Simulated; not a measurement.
# Single-point calculation of SnSi5

SnSi5 (P4mm, 6 atoms in the cell), computed with DFT PBE, scalar-relativistic, plane waves, PAW, no spin polarisation.

The structure was made by a generator, so it may or may not be a known phase. Figures and captions count atoms from 1; the log counts them from 0 in places.

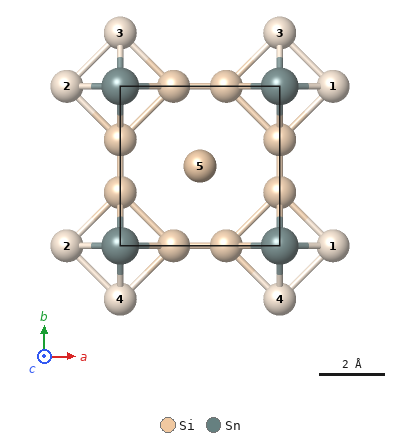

The structure as given in the input (ball-and-stick view of the cell of the calculation, along the c axis; neighbours outside the cell are drawn fainter; atoms are numbered from 1 in the order of the input).

### Results in brief

- outcome: converged
- space group (tolerance 0.01 Å): P4mm (99)
- electrons treated: 34
- free energy: −9170.1745 eV
- Fermi energy: 8.055 eV
- gap on the k-point mesh: none (metallic)
- pressure: 94.74 GPa
- largest force (length of the vector): 34.393 eV/Å
- hardware: 1 thread of AMD EPYC (Zen 3), 32 GiB of memory available, shared host
- wall time: 3.9 s
- peak memory: 0.37 GiB

### The input
```yaml
crystal:
  lattice:
    - [4.92013837, 0.0, 0.0]
    - [0.0, 4.92013837, 0.0]
    - [0.0, 0.0, 4.91899214]
  atoms:
    - { symbol: Si, position: [0.33466032, 0.0, 0.26026912] }
    - { symbol: Si, position: [0.66533968, 0.0, 0.26026912] }
    - { symbol: Si, position: [0.0, 0.33466032, 0.26026912] }
    - { symbol: Si, position: [0.0, 0.66533968, 0.26026912] }
    - { symbol: Si, position: [0.5, 0.5, 0.55085124] }
    - { symbol: Sn, position: [0.0, 0.0, 0.46952668] }
basis:
  ecutwfc: 420
kpoints:
  mp_grid: { grid: [4, 4, 4] }
hamiltonian:
  xc: pbe
scf:
  occupations: { method: gaussian, width: 0.1 }
  lower_state_search: "off"
output:
  forces: true
  stress: true
  eigenvalues: true
```

Run as:
```bash
dft run input.yaml --threads 1 --pin off --max-ram 2560MiB --backend cpu --events-out ev --progress --plain --runs-dir out
```

### What the program printed
```
Engine: dft, x86_64-unknown-linux-gnu
Pseudopotentials: kind: paw
Pseudopotential: Si, paw, valence charge 4, recommended cutoff 420 eV (normal), Si.paw
Pseudopotential: Sn, paw, valence charge 14, recommended cutoff 420 eV (normal), Sn.paw
Functional definition: PBE
  parameter kappa = 0.804
  parameter beta = 0.06672455060314922
  exchange = pbe_x(kappa = kappa, mu = beta*pi^2/3)
  correlation = pbe_c(beta = beta)
Crystal: 6 atoms, lattice volume = 119.078 Å³
Basis set: ecut = 420 eV, 2325 PW (Γ), exchange–correlation on 72×72×72 points (8 copies of the dense FFT grid, shifted against one another)
Bands: 23, of which v1, the nominal top of the filled ones, is band 17 counted from 1 (16 counted from 0)
Symmetry: 8 space group operations
Space group: P4mm (ITA 99), of the structure as read, at distance tolerance 4.9e-5 Å
k-points: 18 of 64 (time reversal used)
Non-local potential: Si, projectors of the file, l = 0: 2, l = 1: 2, l = 2: 2
Non-local potential: Sn, projectors of the file, l = 0: 2, l = 1: 2, l = 2: 2, l = 3: 2
PAW form: soft (Blöchl's): semilocal exchange-correlation on the pseudo side does not see the compensation charge
PAW one-centre angular grid: Si, 110 points (default); XC on 64 Gauss nodes
PAW one-centre angular grid: Sn, 590 points (default); XC on 64 Gauss nodes
Initial density: superposition of atomic densities (neutral atoms: chi_scale 0, normalization atom), corrected by the library's trained network
Initial wavefunctions: pseudopotential atomic-orbital guess
Functional: x = pbe(κ = 0.804, μ = 0.2195149727645171), c = pbe(β = 0.06672455060314922)
SCF iter   1: F=—  HF=-9170.184275 eV  |F-HF|=—  |Δ(HF+E_count)|=         —  Δρ=8.48e-3  dr2=7.73e-2  ethr=1.77e-3  ⟨swp⟩=10.8  Hψ=3113  notcnv=0
preconditioner: auto → Resta (q_TF=auto, 2.214 Å⁻¹)  ε∞=5.0  [insulator: Δε(μ)=0.124 eV  Ē_g=8.358 eV  σ=0.100 eV  W_gap=0.60  n_scr=26 (ndim 8)  ℏωp=16.7 eV  f_vac=0.001  D(μ)=2.62/eV (n_scr^D=18)  ε∞_Penn≈5.0]
SCF iter   2: F=—  HF=-9170.175652 eV  |F-HF|=—  |Δ(HF+E_count)|=   8.62e-3  Δρ=4.56e-3  dr2=2.12e-2  ethr=2.27e-4  ⟨swp⟩=1.1  Hψ=560  notcnv=0  defer=3
SCF iter   3: F=—  HF=-9170.174259 eV  |F-HF|=—  |Δ(HF+E_count)|=   1.39e-3  Δρ=6.22e-4  dr2=7.16e-4  ethr=6.25e-5  ⟨swp⟩=2.6  Hψ=592  notcnv=0  defer=3
SCF iter   4: F=—  HF=-9170.174446 eV  |F-HF|=—  |Δ(HF+E_count)|=   1.86e-4  Δρ=2.10e-4  dr2=1.23e-4  ethr=2.10e-6  ⟨swp⟩=2.4  Hψ=635  notcnv=0  defer=3
SCF iter   5: F=—  HF=-9170.174466 eV  |F-HF|=—  |Δ(HF+E_count)|=   2.01e-5  Δρ=6.99e-5  dr2=1.04e-5  ethr=3.63e-7  ⟨swp⟩=2.0  Hψ=541  notcnv=0  defer=3
SCF iter   6: F=—  HF=-9170.174542 eV  |F-HF|=—  |Δ(HF+E_count)|=   7.63e-5  Δρ=1.84e-5  dr2=5.19e-7  ethr=3.07e-8  ⟨swp⟩=2.2  Hψ=592  notcnv=0  defer=3
SCF iter   7: F=-9170.174543 eV  HF=-9170.174543 eV  |F-HF|=2.92e-8  |Δ(HF+E_count)|=   5.60e-7  Δρ=4.74e-6  dr2=3.84e-8  ethr=2.94e-10  ⟨swp⟩=11.5  Hψ=2609  notcnv=0
SCF 1 converged in 7 iterations: F = -9170.174543 eV  dr2 = 3.84e-8
  greatest PAW one-centre occupation: 0.993 electrons in one spin orbital (limit 2), on the Sn atom at site 5 (counted from 0), in its partial waves of l = 2
```

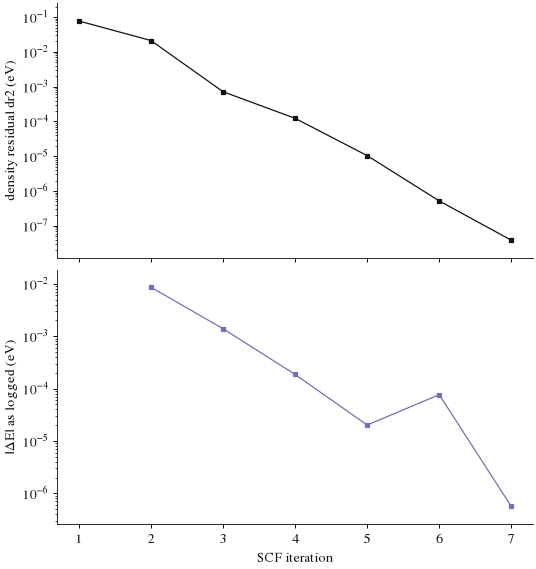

Convergence of the self-consistent field: density residual dr2 and size of the energy change against the SCF iteration. The residual falls at every step.

```
SCF converged after 7 iterations
Free energy (F): -9170.174543 eV
Harris-Foulkes:  -9170.174543 eV  (|F-HF|=2.92e-8)
Internal energy: -9170.160325 eV  (E = F + TS)
E sigma→0 (E₀):  -9170.167434 eV
Entropy (-TS):   -0.014218 eV (-2.370 meV/atom)
Fermi energy:    8.054668 eV
--- Per-component energies (eV) ---
  E_band       = -123.452406
  E_kinetic    = 443.076024
  E_local      = -2071.620696  (includes V_loc(G=0)·N_el)
  E_nonlocal   = 128.360125
  E_hartree    = 1050.689640
  E_xc         = -680.206006
  E_vxc        = -356.710601  (∫ρ·V_xc dr)
  E_paw        = -6702.942529  (= ΣΔE_a)
  E_vpaw       = -367.935261  (= ΣTr[D̂ρ^β])
  E_aug_tail   = 0.000032  (compensation charges beyond the density's cutoff)
  E_ewald      = -1337.516914
  E_smearing   = -0.014218  (= −TS)
  E_closure    = -0.000000  (closes the sum)
  Σ components = -9170.174543   (vs F -9170.174543, Δ=0.00e0)
--- Forces (eV/Å), atoms counted from 1 ---
  atom   1  Si   -12.09571424     0.00000000    -8.42359936
  atom   2  Si    12.09571424     0.00000000    -8.42359936
  atom   3  Si     0.00000000   -12.09571424    -8.42359936
  atom   4  Si     0.00000000    12.09571424    -8.42359936
  atom   5  Si    -0.00000000     0.00000000    -0.69870833
  atom   6  Sn    -0.00000000     0.00000000    34.39312214
  max |Σ_I F_I| component: 1.64e-5 eV/Å
--- Stress (GPa, compression-positive) ---
      120.137831       0.000000       0.000000
        0.000000     120.137831       0.000000
        0.000000       0.000000      43.943030
  P = ⅓ Tr σ = 94.7396 GPa (947.396 kbar)
--- Band table (eV; the first three rows and the last of 18) ---
  k-point 0: bands = ["-16.5897", "-16.4904", "-16.4904", "-16.1342", "-16.0692", "-8.2972", "-1.7863", "-1.2885", "-0.9187", "-0.9187", "0.9514", "3.7903", "5.4686", "5.6198", "5.6198", "5.6304", "6.4922", "7.3930", "7.3930", "8.8563", "11.0173", "11.1034", "11.1034"]
  k-point 1: bands = ["-16.5896", "-16.4909", "-16.4909", "-16.1342", "-16.0678", "-8.2648", "-1.7630", "-1.2337", "-0.8754", "-0.8754", "0.4237", "3.7345", "5.4904", "5.6742", "5.6742", "6.2002", "6.6913", "6.9239", "6.9239", "8.3713", "11.2570", "11.2570", "11.5158"]
  k-point 2: bands = ["-16.5896", "-16.4913", "-16.4913", "-16.1342", "-16.0663", "-8.2316", "-1.7392", "-1.1683", "-0.8307", "-0.8307", "-0.0037", "3.6596", "5.5126", "5.7342", "5.7342", "5.9451", "6.5397", "6.5397", "7.6081", "8.3181", "11.1932", "11.1932", "12.0874"]
  k-point 17: bands = ["-16.5753", "-16.4986", "-16.4986", "-16.1380", "-16.0621", "-7.1910", "-4.0302", "-4.0302", "-0.7234", "2.2952", "2.7212", "2.7212", "3.6281", "4.6068", "4.6068", "8.2732", "9.3886", "9.4672", "9.4672", "9.5715", "9.9184", "11.4738", "12.1858"]
```

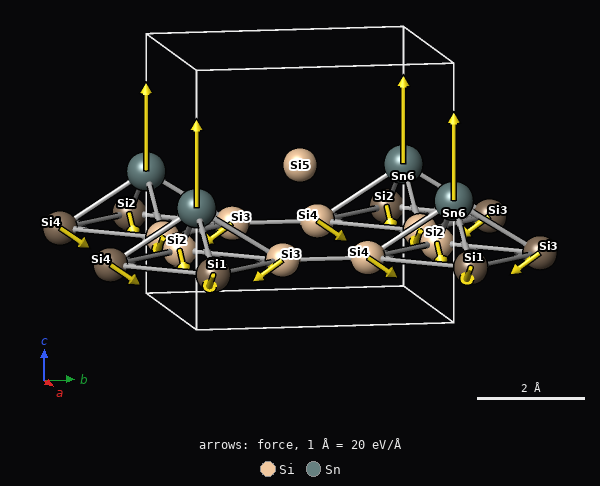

Forces on the atoms as yellow arrows (ball-and-stick view of the cell of the calculation, seen slightly off an axis; neighbours outside the cell are drawn fainter; atoms are numbered from 1 in the order of the input); the smallest are left out. The largest act on Sn6 (34.39 eV/Å); Si1, Si2, Si3, Si4 (14.74 eV/Å). The geometry is not a stationary point of this energy.
